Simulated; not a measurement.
```xyz
6
charge -1, multiplicity 1
O    -1.0808    1.2653   -0.0181
C    -0.7708    0.6973   -0.9548
S     2.0272    0.0517   -0.6480
H     0.0466   -2.3254    1.1324
H     2.0688    0.6744    0.5442
H     0.4803   -1.8443    0.7376
```

Work out the structure from the coordinates.

Formula CH3OS(-). Judged by distances it falls into 3 fragments: CO, HS, H2. The point group is C1.

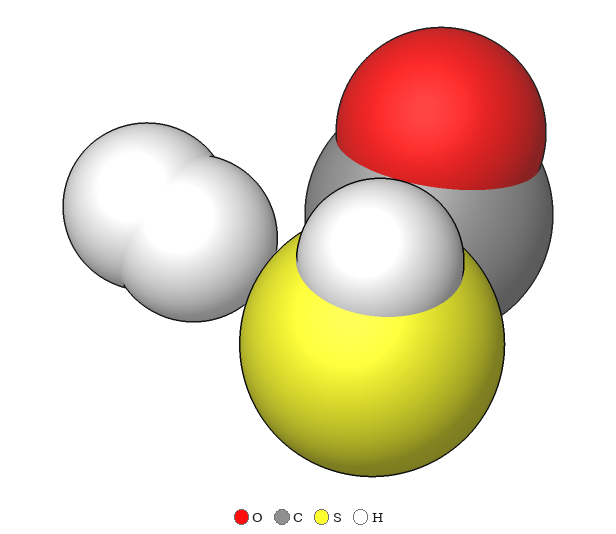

The picture comes from a calculation with the program.

Run time: the wB97M-V/def2-TZVPPD run behind this (6 atoms in its input) took 6 s of wall time on 2 threads of Arm Neoverse V2. The host was shared, and the program was a development build.
